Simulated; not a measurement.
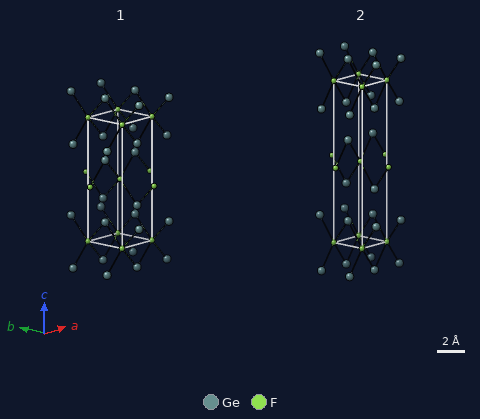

Two geometries of crystalline Ge₂F (a generated structure, set up in P4_2/nmc), drawn at one scale. One is the start of a relaxation, the other its converged end. Style: ball-and-stick. Shown: the cell of the calculation, from a free direction.

Computed with DFT PBE, scalar-relativistic, plane waves, PAW. (plane-wave cutoff 420 eV; k-point mesh 12 × 12 × 4; occupations gaussian; smearing width 0.1 eV; no spin polarisation; cell and atoms relaxed; force threshold 0.01 eV/Å; at most 80 steps)

Question: Which geometry has the lower energy?

Answer: Structure 2 is the relaxed one. The largest moves relative to the cell, 0.38 Å, are those of Ge atoms. F stays in place. Cell: a = b 3.414 → 2.831 Å (−17.1 %), c 9.617 → 12.558 Å (+30.6 %). Volume −10.2 %. Among the contacts that change: F–Ge 2.455 → 2.387 Å. The space group stays P4_2/nmc (No. 137). Over 23 accepted moves (28 points after the start) the energy falls by 116 meV per atom. Largest force component: 0.044 eV/Å at the start, under 0.0001 eV/Å at the end. Pressure: 0.49 GPa at the start and 0.00 GPa at the end. The line search rejected the trial steps at points 20, 21 of the run, counted from 0. The SCF was repeated 3 times at an unchanged geometry on a basis and grid sized afresh for the cell, which shifted the energy by 32.7 meV per atom at most. Cost: 5.9 min on 1 thread of Intel(R) Xeon(R) 6975P-C (Granite Rapids), with other jobs on the host, peak memory 0.63 GiB.
